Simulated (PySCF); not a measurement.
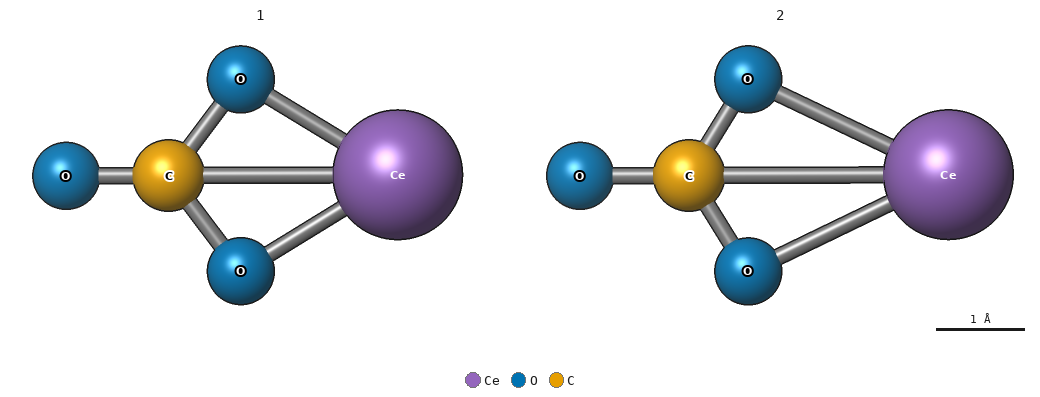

Two geometries of CeCO3 (charge +1), drawn at one scale. One is the start of a relaxation, the other its converged end. A ball-and-stick model, seen face on.

Method: RKS PBE0, Ce lcecp-1-SVP with ECP47, O def2-SVP, C def2-SVP; non-relativistic Hamiltonian with scalar-relativistic core potentials; density fitting in PySCF. Settings: symmetry kept (C2v).

Question: Which of the two is the end point?

Answer: Structure 1 is the relaxed one. The largest move after the best rigid fit is that of the Ce atom, 0.35 Å. By element the largest moves are Ce 0.35 Å, O 0.14 Å, C 0.01 Å. Among the contacts that change: Ce–O 2.548 → 2.110 Å, C–Ce 2.978 → 2.631 Å, C–O 1.293 → 1.376 Å, C–O 1.250 → 1.174 Å. Bond angles that change, for instance: O–Ce–O 51.2° → 62.7°, O–C–O 116.6° → 105.9°, O–Ce–C 25.6° → 31.4°. After 7 geometry steps the energy has fallen by 229.4 kJ/mol. The largest force component goes from 5.9 to 0.0032 eV/Å.
